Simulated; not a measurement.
# CH7BGeO2 (SMILES [CH3][GeH]([OH])[BH]O): what the fields show

Input

```
crystal:
  periodic: [false, false, false]
  atoms:
    - { symbol: C, position_ang: [-1.0368, -0.679, 1.1676] }
    - { symbol: Ge, position_ang: [0.5879, 0.0367, 0.4382] }
    - { symbol: O, position_ang: [1.7914, -1.2543, 0.4746] }
    - { symbol: B, position_ang: [0.3819, 0.6417, -1.4728] }
    - { symbol: O, position_ang: [-0.662, 1.6702, -1.7887] }
    - { symbol: H, position_ang: [-1.4272, -1.4805, 0.5461] }
    - { symbol: H, position_ang: [-1.8231, 0.1711, 1.126] }
    - { symbol: H, position_ang: [-0.8958, -0.941, 2.1992] }
    - { symbol: H, position_ang: [1.0728, 1.2613, 1.3316] }
    - { symbol: H, position_ang: [2.6669, -0.809, 0.2369] }
    - { symbol: H, position_ang: [0.9156, 0.1278, -2.3198] }
    - { symbol: H, position_ang: [-0.22161, 2.52712, -1.79115] }
basis:
  gaussian: { orbitals: def2-SVP }
hamiltonian:
  xc: { name: BHLYP }
  dispersion: d4
relax:
  f_tol: 0.015
  max_steps: 40
output:
  orbitals: {}
```

Command:

```sh
dft run input.yaml --threads 2 --pin off --max-ram 3072MiB --backend cpu --events-out ev --progress --plain --runs-dir out
```

The fields are those of the run's last geometry, not of the input's.

Method: RKS BHLYP-D4/def2-SVP.

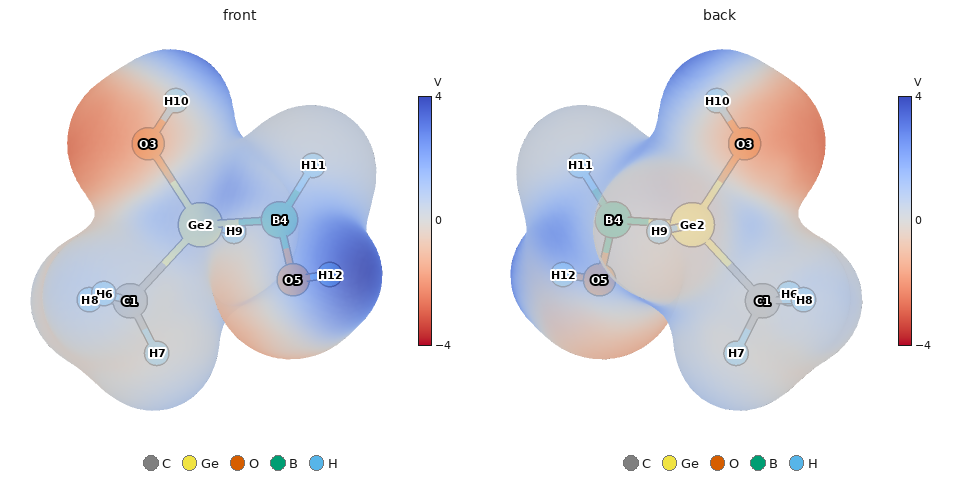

Figure 1. The molecular electrostatic potential painted on the density surface at 0.004 e/bohr³, seen from the front and from behind; red is negative and blue positive.

Question: Which sites attract a positive test charge, and which a negative one?

Answer: A positive charge is drawn to the negative regions and a negative charge to the positive ones. The most negative region (about −2.3 V) lies over O3, the most positive (about +3.8 V) over H12. O3 is a likely acceptor of a hydrogen bond.

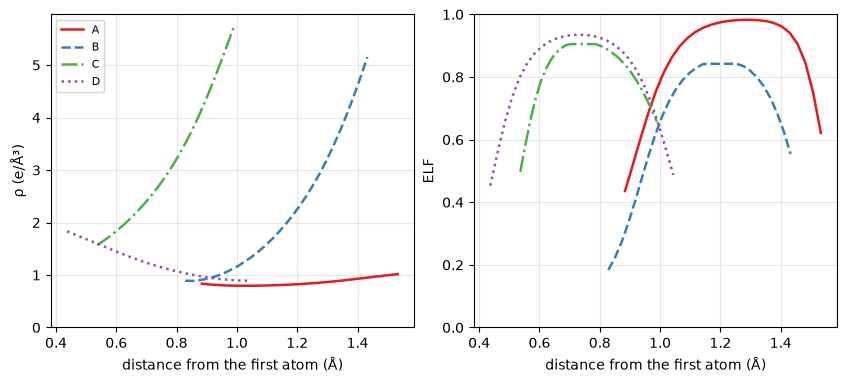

Figure 2. Electron density and electron localisation function along straight lines between neighbouring atoms. The curves leave out the atomic cores.

Question: Which curve belongs to which contact (B–O, C–Ge, Ge–B and Ge–O)? The first atom named is at distance zero.

Answer: Curve A: Ge–B (2.08 Å): ρ is about 0.8 e/Å³ halfway; the ELF peaks at about 1 in the valence shell of B, 0.8 Å from its nucleus, and is about 0.85 at the midpoint. Curve B: Ge–O (1.79 Å): ρ is about 0.92 e/Å³ halfway; the ELF peaks at about 0.85 in the valence shell of O, 0.6 Å from its nucleus, and is about 0.35 at the midpoint. Curve C: B–O (1.34 Å): the density is about 2.2 e/Å³ at the midpoint; the ELF peaks at about 0.90 between the atoms; a polar covalent bond. Curve D: C–Ge (1.94 Å): ρ at the midpoint is about 0.91 e/Å³; the ELF peaks at about 0.95 in the valence shell of C, 0.7 Å from its nucleus, and is about 0.70 at the midpoint.

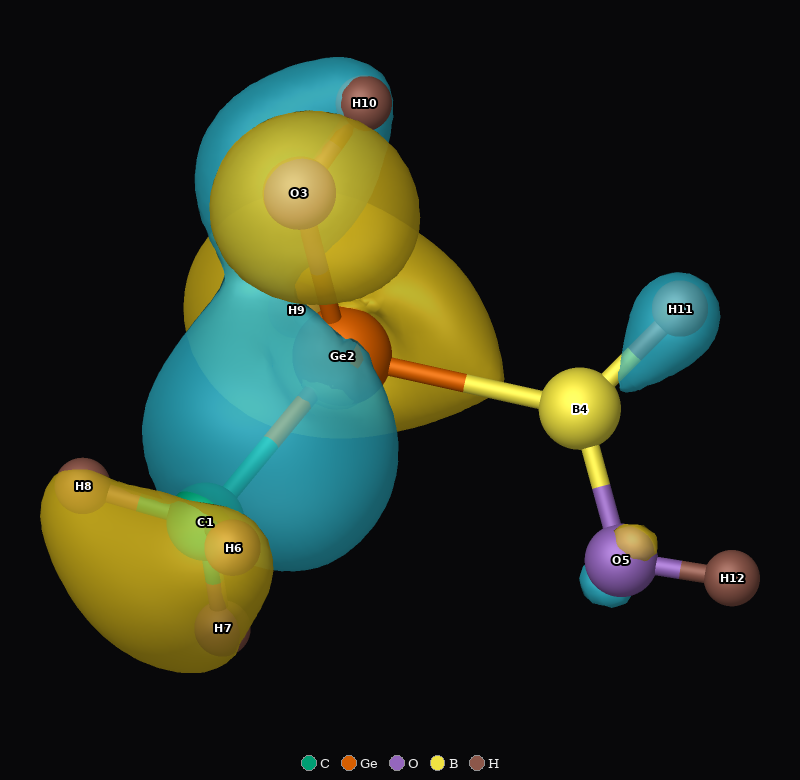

Figure 3. The HOMO−1 at ±0.1 Å⁻³ᐟ² (yellow and cyan are the two phases), seen across its widest extent.

Question: Where does this orbital lie, and at what energy?

Answer: By Hirshfeld shares it lies mainly on O3 (about 25 %), Ge2 (about 25 %), C1 (about 20 %) and H9 (about 15 %). Its energy is −9.36 eV.

Time and hardware: the BHLYP-D4/def2-SVP relaxation behind this (12 atoms in its input) took 58 s (wall time) on 2 threads of AMD EPYC 9R14 (Zen 4), with a peak memory of 0.33 GiB. The host was shared with other jobs. The program was a development build.
